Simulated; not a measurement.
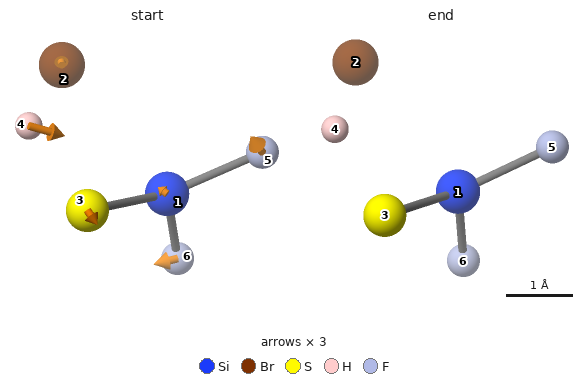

The structure of SiHSBrF2 before (left) and after (right) a constrained relaxation, at one scale. The orange arrows give the displacements, 3 times their true length.

The picture is a ball-and-stick view, seen from a free direction.

The reaction that was planned forms Br2–H4 and breaks Si1–Br2, S3–H4 (atoms numbered from 1 in input order).

The calculation used an electronic-structure code, RKS PBE0-D4/def2-SVP. Set-up: held fixed: the distance between atoms 2 (Br) and 4 (H), the distance between atoms 1 (Si) and 2 (Br), the distance between atoms 3 (S) and 4 (H), counting from 1; force threshold 0.08 eV/Å; at most 120 steps.

**What changed between the two?**

The optimiser took 6 steps. The atom that moves furthest after the best rigid fit is H4 (0.20 Å). Largest moves by element: H 0.20 Å, F 0.14 Å, S 0.09 Å, Br 0.08 Å, Si 0.06 Å. Among the contacts that change: Br2–S3 3.404 → 3.547 Å, Si1–S3 2.043 → 2.026 Å, Si1–F5 1.584 → 1.594 Å, Si1–F6 1.587 → 1.595 Å. Bond angles that change, for instance: F5–Si1–F6 98.5° → 106.2°, S3–Si1–F5 127.1° → 121.6°. The run took roughly 40 core-seconds on a shared host.
